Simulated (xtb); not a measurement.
# Geometry relaxation of In$_{2}$H$_{6}$O$_{2}$ (part 1 of 2)

In$_{2}$H$_{6}$O$_{2}$, computed with GFN2-xTB (xtb 6.7.1 later snapshot).

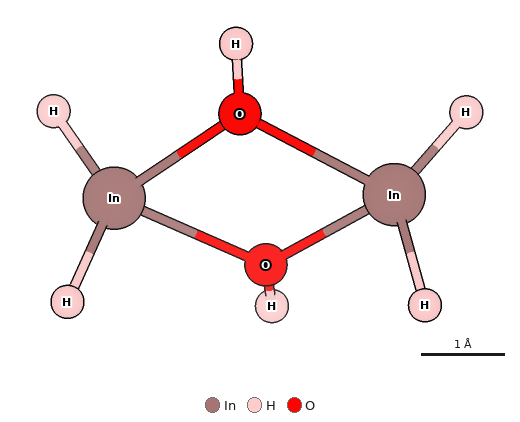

**Figure 1.** The starting structure (ball-and-stick view, seen at a tilt). Sticks mark near contacts.

Key numbers:

| quantity | value |
| --- | --- |
| outcome | converged |
| electrons treated | 24 |
| total energy | −13.648343 hartree |
| dispersion energy | −0.005716 hartree |
| basis functions | 34 |
| HOMO | −11.13 eV |
| LUMO | −6.44 eV |
| dipole moment | 0.52 D |
| hardware | 1 thread of Arm Neoverse V2, 24 GiB of memory available, shared host |
| peak memory | 0.075 GiB |

Notes:

Settings noted for this run: method = gfn2-xtb; task = optimise; opt_level = crude; x = {}; partner = base. These settings are looser than, or depart from, a standard set-up, so the numbers are not reference values for this system.

The input (struc.xyz):
```
10
H6In2O2
In     1.69535     0.00854     0.02789
H      2.15303    -1.65144     0.49016
H      2.51328     1.23759    -0.32229
O     -0.09793     0.54819     1.30940
In    -1.72468    -0.00656     0.01186
H     -2.20678    -1.60042     0.55195
H     -2.52884     1.30224    -0.35325
O      0.02976    -0.34339    -1.30296
H     -0.09946     1.14828     2.07329
H      0.02869    -0.48466    -2.25836
```

Launch command:
```bash
xtb struc.xyz -o crude --gfn 2 --chrg 0 | tee out.txt
```

Output:
```
* xtb version 6.7.1
   ID    Z sym.   atoms
    1   49 In     1, 5
    2    1 H      2, 3, 6, 7, 9, 10
    3    8 O      4, 8

           -------------------------------------------------
          |                Calculation Setup                |
           -------------------------------------------------

          program call               : xtb struc.xyz -o crude --gfn 2 --chrg 0
          coordinate file            : struc.xyz
          omp threads                :                     1

molecular fragmentation (1/2 indicates fragments):
1111111212
# atoms in fragment 1/2:     8     2
 fragment masses (1/2) :      250.68       17.01
CMA distance (Bohr)    :   2.877
constraining FC (au)   :  0.0500

           -------------------------------------------------
          |                 G F N 2 - x T B                 |
           -------------------------------------------------

      * Hamiltonian:
        H0-scaling (s, p, d)           1.850000    2.230000    2.230000
        zeta-weighting                 0.500000
      * Dispersion:
        s8                             2.700000
        a1                             0.520000
        a2                             5.000000
        s9                             5.000000
      * Repulsion:
        kExp                           1.500000    1.000000
        rExp                           1.000000
      * Coulomb:
        alpha                          2.000000
        third order                    shell-resolved
        anisotropic                    true
        a3                             3.000000
        a5                             4.000000
        cn-shift                       1.200000
        cn-exp                         4.000000
        max-rad                        5.000000

          ...................................................
          :                      SETUP                      :
          :.................................................:
          :  # basis functions                  34          :
          :  # atomic orbitals                  32          :
          :  # shells                           16          :
          :  # electrons                        24          :
          :  max. iterations                   250          :
          :  Hamiltonian                  GFN2-xTB          :
          :  restarted?                      false          :
          :  GBSA solvation                  false          :
          :  PC potential                    false          :
          :  electronic temp.          300.0000000     K    :
          :  accuracy                    1.0000000          :
          :  -> integral cutoff          0.2500000E+02      :
          :  -> integral neglect         0.1000000E-07      :
          :  -> SCF convergence          0.1000000E-05 Eh   :
          :  -> wf. convergence          0.1000000E-03 e    :
          :  Broyden damping             0.4000000          :
          :  net charge                          0          :
          :  unpaired electrons                  0          :
          ...................................................

 iter      E             dE          RMSdq      gap      omega  full diag
   1    -13.6834031 -0.136834E+02  0.228E+01    5.25       0.0  T
   2    -13.6951414 -0.117383E-01  0.135E+01    4.89       1.0  T
   3    -13.6967140 -0.157258E-02  0.140E+00    4.58       1.0  T
   4    -13.6971194 -0.405472E-03  0.783E-01    4.66       1.0  T
   5    -13.6971442 -0.247430E-04  0.105E-01    4.68       1.0  T
   6    -13.6971470 -0.283171E-05  0.636E-02    4.68       1.0  T
   7    -13.6971473 -0.266761E-06  0.264E-02    4.68       1.2  T
   8    -13.6971474 -0.957670E-07  0.688E-03    4.68       4.6  T
   9    -13.6971474 -0.255332E-07  0.119E-03    4.68      26.6  T
  10    -13.6971474 -0.517932E-09  0.187E-04    4.68     169.0  T
  11    -13.6971474 -0.114664E-10  0.711E-05    4.68     444.8  T

   *** convergence criteria satisfied after 11 iterations ***

         #    Occupation            Energy/Eh            Energy/eV
      -------------------------------------------------------------
         1        2.0000           -0.6777719             -18.4431
       ...           ...                  ...                  ...
         6        2.0000           -0.5110569             -13.9066
         7        2.0000           -0.4757130             -12.9448
         8        2.0000           -0.4686949             -12.7538
         9        2.0000           -0.4532141             -12.3326
        10        2.0000           -0.4488180             -12.2130
        11        2.0000           -0.4122999             -11.2193
        12        2.0000           -0.4068025             -11.0697 (HOMO)
        13                         -0.2348907              -6.3917 (LUMO)
        14                         -0.1996371              -5.4324
        15                         -0.1340002              -3.6463
        16                         -0.1113856              -3.0310
        17                         -0.1096102              -2.9826
       ...                                ...                  ...
        32                          0.9640494              26.2331
      -------------------------------------------------------------
                  HL-Gap            0.1719118 Eh            4.6780 eV
             Fermi-level           -0.3208466 Eh           -8.7307 eV

 SCC (total)                   0 d,  0 h,  0 min,  0.004 sec
 SCC setup                      ...        0 min,  0.000 sec (  1.232%)
 Dispersion                     ...        0 min,  0.000 sec (  0.650%)
 classical contributions        ...        0 min,  0.000 sec (  0.129%)
 integral evaluation            ...        0 min,  0.001 sec ( 14.726%)
 iterations                     ...        0 min,  0.002 sec ( 56.171%)
 molecular gradient             ...        0 min,  0.001 sec ( 25.685%)
 printout                       ...        0 min,  0.000 sec (  1.202%)

         :::::::::::::::::::::::::::::::::::::::::::::::::::::
         ::                     SUMMARY                     ::
         :::::::::::::::::::::::::::::::::::::::::::::::::::::
         :: total energy             -13.634036142550 Eh    ::
         :: gradient norm              0.111204162509 Eh/a0 ::
         :: HOMO-LUMO gap              4.677958350018 eV    ::
         ::.................................................::
         :: SCC energy               -13.697139336272 Eh    ::
         :: -> isotropic ES            0.085979881556 Eh    ::
         :: -> anisotropic ES         -0.002833633946 Eh    ::
         :: -> anisotropic XC          0.003719280240 Eh    ::
         :: -> dispersion             -0.005706796631 Eh    ::
         :: repulsion energy           0.063103193723 Eh    ::
         :: add. restraining           0.000000000000 Eh    ::
         :: total charge               0.000000000000 e     ::
         :::::::::::::::::::::::::::::::::::::::::::::::::::::

      -----------------------------------------------------------
     |                   =====================                   |
     |                        A N C O P T                        |
     |                   =====================                   |
     |               Approximate Normal Coordinate               |
     |                Rational Function Optimizer                |
      -----------------------------------------------------------

          ...................................................
          :                      SETUP                      :
          :.................................................:
          :   optimization level             crude          :
          :   max. optcycles                   200          :
          :   ANC micro-cycles                  20          :
          :   degrees of freedom                24          :
          :.................................................:
          :   RF solver                   davidson          :
          :   write xtbopt.log                true          :
          :   linear?                        false          :
          :   energy convergence         0.5000000E-03 Eh   :
          :   grad. convergence          0.1000000E-01 Eh/α :
          :   maximum RF displ.          1.0000000          :
          :   Hlow (freq-cutoff)         0.1000000E-01      :
          :   Hmax (freq-cutoff)         5.0000000          :
          :   S6 in model hess.         20.0000000          :
          ...................................................

generating ANC from exact Hessian ...
Using Lindh-Hessian (1995)
 Shifting diagonal of input Hessian by    1.0128270922842892E-002
 Lowest  eigenvalues of input Hessian
    0.010000    0.000000    0.000000    0.000000    0.000000    0.000000
    0.000000    0.010581    0.010836    0.011382    0.011822    0.012011
    0.012117    0.012554    0.014859    0.015861    0.019239    0.020541
 Highest eigenvalues
    0.207882    0.244231    0.351539    0.436787    1.254848    1.276956

........................................................................
.............................. CYCLE    1 ..............................
........................................................................

 iter      E             dE          RMSdq      gap      omega  full diag
   1    -13.6971474 -0.136971E+02  0.157E-05    4.68       0.0  T
   2    -13.6971474 -0.675016E-13  0.772E-06    4.68    4098.5  T
   3    -13.6971474 -0.319744E-13  0.286E-06    4.68   11053.6  T
     SCC iter.                  ...        0 min,  0.001 sec
     gradient                   ...        0 min,  0.001 sec
 * total energy  :   -13.6340361 Eh     change       -0.1278977E-11 Eh
   gradient norm :     0.1112042 Eh/α   predicted     0.0000000E+00 (-100.00%)
   displ. norm   :     0.3095871 α      lambda       -0.3048216E-01
   maximum displ.:     0.1966389 α      in ANC's #22, #21, #18, ...

........................................................................
.............................. CYCLE    2 ..............................
........................................................................

 iter      E             dE          RMSdq      gap      omega  full diag
   1    -13.7005361 -0.137005E+02  0.126E+00    4.76       0.0  T
   2    -13.7016459 -0.110980E-02  0.800E-01    4.77       1.0  T
   3    -13.7017765 -0.130522E-03  0.287E-01    4.76       1.0  T
   4    -13.7017790 -0.249700E-05  0.125E-01    4.77       1.0  T
   5    -13.7017796 -0.630417E-06  0.248E-02    4.76       1.3  T
   6    -13.7017797 -0.126886E-06  0.492E-03    4.76       6.4  T
   7    -13.7017797 -0.199954E-08  0.201E-03    4.76      15.7  T
   8    -13.7017797 -0.553142E-09  0.650E-04    4.76      48.6  T
   9    -13.7017797 -0.134435E-10  0.812E-05    4.76     389.4  T
     SCC iter.                  ...        0 min,  0.002 sec
     gradient                   ...        0 min,  0.001 sec
 * total energy  :   -13.6473000 Eh     change       -0.1326385E-01 Eh
   gradient norm :     0.0142637 Eh/α   predicted    -0.1670185E-01 (  25.92%)
   displ. norm   :     0.2816143 α      lambda       -0.2161151E-02
   maximum displ.:     0.1157501 α      in ANC's #12, #1, #6, ...

........................................................................
.............................. CYCLE    3 ..............................
........................................................................

 iter      E             dE          RMSdq      gap      omega  full diag
   1    -13.7003724 -0.137004E+02  0.946E-01    4.64       0.0  T
   2    -13.7004209 -0.484784E-04  0.625E-01    4.64       1.0  T
   3    -13.7004271 -0.623478E-05  0.114E-01    4.64       1.0  T
   4    -13.7004282 -0.103895E-05  0.347E-02    4.64       1.0  T
   5    -13.7004283 -0.120363E-06  0.815E-03    4.64       3.9  T
   6    -13.7004283 -0.103094E-07  0.398E-03    4.64       7.9  T
   7    -13.7004283 -0.908619E-09  0.921E-04    4.64      34.3  T
   8    -13.7004283 -0.903277E-11  0.175E-04    4.64     181.0  T
     SCC iter.                  ...        0 min,  0.001 sec
     gradient                   ...        0 min,  0.001 sec
 * total energy  :   -13.6481800 Eh     change       -0.8800538E-03 Eh
   gradient norm :     0.0059150 Eh/α   predicted    -0.1166273E-02 (  32.52%)
   displ. norm   :     0.0788022 α      lambda       -0.2353406E-03
   maximum displ.:     0.0469458 α      in ANC's #1, #3, #15, ...

........................................................................
.............................. CYCLE    4 ..............................
........................................................................

 iter      E             dE          RMSdq      gap      omega  full diag
   1    -13.7015212 -0.137015E+02  0.328E-01    4.69       0.0  T
   2    -13.7015256 -0.441996E-05  0.221E-01    4.69       1.0  T
   3    -13.7015260 -0.324946E-06  0.364E-02    4.69       1.0  T
   4    -13.7015262 -0.220362E-06  0.134E-02    4.69       2.4  T
   5    -13.7015262 -0.298647E-07  0.416E-03    4.69       7.6  T
   6    -13.7015262 -0.751996E-09  0.164E-03    4.69      19.3  T
   7    -13.7015262 -0.121862E-09  0.379E-04    4.69      83.4  T
   8    -13.7015262 -0.111378E-11  0.629E-05    4.69     502.4  T
     SCC iter.                  ...        0 min,  0.001 sec
     gradient                   ...        0 min,  0.001 sec
 * total energy  :   -13.6483435 Eh     change       -0.1634176E-03 Eh
   gradient norm :     0.0022821 Eh/α   predicted    -0.1184024E-03 ( -27.55%)
   displ. norm   :     0.1146631 α      lambda       -0.1333398E-03
   maximum displ.:     0.0849258 α      in ANC's #1, #4, #14, ...

   *** GEOMETRY OPTIMIZATION CONVERGED AFTER 4 ITERATIONS ***

------------------------------------------------------------------------
 total energy gain   :        -0.0143073 Eh       -8.9780 kcal/mol
 total RMSD          :         0.1369348 a0        0.0725 Å
 total power (kW/mol):        -9.3909676 (step)-2828.5781 (real)
------------------------------------------------------------------------

 ANCopt (total)                0 d,  0 h,  0 min,  0.013 sec
 optimizer setup                ...        0 min,  0.000 sec (  0.499%)
 model hessian                  ...        0 min,  0.000 sec (  2.369%)
 ANC generation                 ...        0 min,  0.000 sec (  0.740%)
 coordinate transformation      ...        0 min,  0.000 sec (  0.167%)
 single point calculation       ...        0 min,  0.012 sec ( 89.230%)
 optimization log               ...        0 min,  0.000 sec (  1.415%)
 hessian update                 ...        0 min,  0.000 sec (  0.122%)
 rational function              ...        0 min,  0.000 sec (  1.608%)

================
 final structure:
================
```

Run time: the xtb run behind this (10 atoms in its input) took 0.04 s of wall time on one thread of Arm Neoverse V2. The machine was shared with other jobs, which can slow a run.
